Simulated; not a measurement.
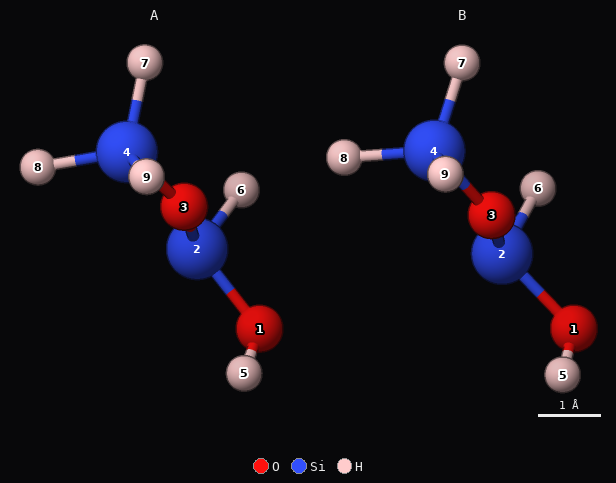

Two geometries of Si₂H₅O₂ (multiplicity 2), drawn at one scale. One is the start of a relaxation, the other its converged end. A ball-and-stick model, seen from a free direction.

All numbers below come from UKS PBE0-D4/def2-TZVP. (force threshold 0.005 eV/Å; at most 150 steps)

Which of the two is the end point?

Structure A is the relaxed one. The start comes from PBE-D4/def2-SVP. The largest move after the best rigid fit is that of H6, 0.19 Å. By element the largest moves are H 0.19 Å, O 0.17 Å, Si 0.09 Å. Near-neighbour distances that change, for instance: O1–Si2 1.679 → 1.642 Å, Si2–H6 1.516 → 1.492 Å, Si4–H7 1.505 → 1.485 Å, Si4–H8 1.506 → 1.486 Å. Among the angles between lasting bonds that change: Si2–O3–Si4 143.2° → 149.1°, Si2–O1–H5 115.3° → 118.3°. After 20 accepted moves (21 points after the start) the energy has fallen by 0.091 eV. The largest force component goes from 0.8 to 0.0019 eV/Å. The line search rejected the trial step at point 9 of the run, counted from 0. The run took of the order of 2.9 core-minutes on a shared host.
